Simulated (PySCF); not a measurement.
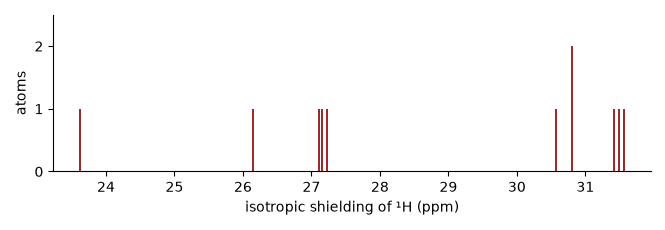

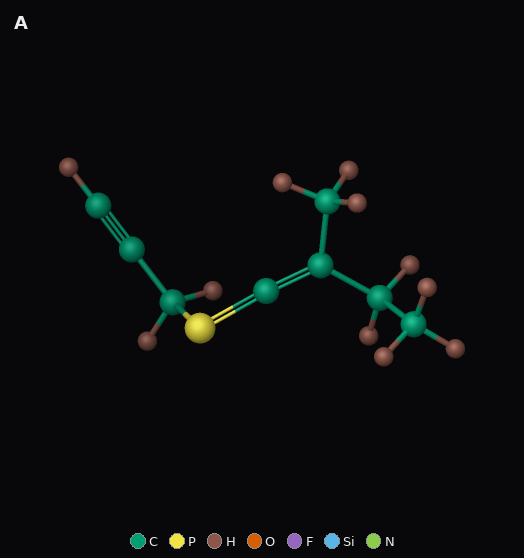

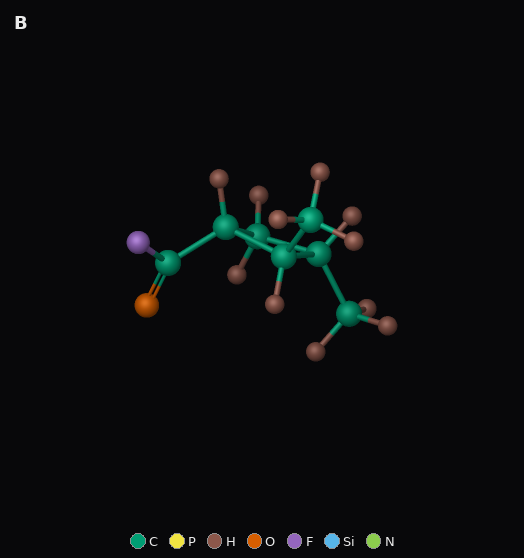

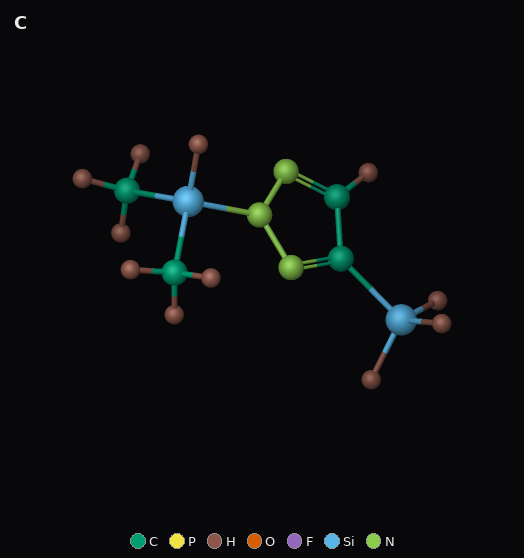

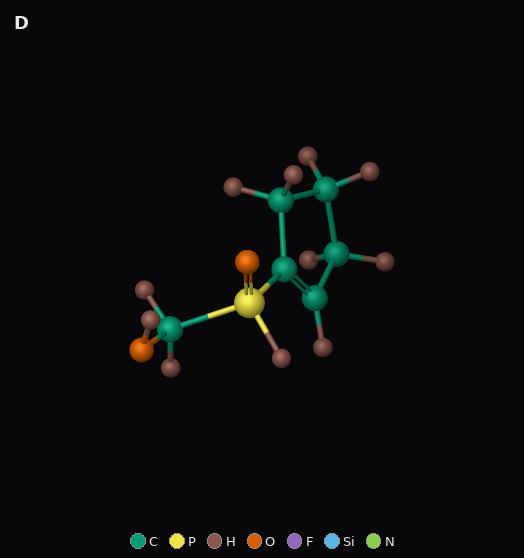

The sticks are computed shieldings of one of the molecules, for one fixed geometry (GFN2-xTB) with near-equal lines merged to their mean. Low shielding means a high chemical shift. Method: GIAO PBE0/pcSseg-1 NMR shielding, non-relativistic, gas phase (PySCF 2.14.0).

**Match the spectrum to a structure.**

C, `C[SiH](C)n1ncc([SiH3])n1`. Its 11 H atoms give lines at 23.63, 26.15, 27.11, 27.15, 27.22, 30.57, 30.80 (2 atoms), 31.41, 31.49, 31.56 ppm.

The geometry is semi-empirical. Around P, Si such bond lengths and angles can be off by a tenth of an ångström or more and by several degrees, and values that hang on the shape move with them.

Timing: 4 timed runs behind this (PBE0/pcSseg-1 NMR shielding; inputs of 20 atoms) took 1.7 to 2 min of wall time each, on one thread (processor not recorded).
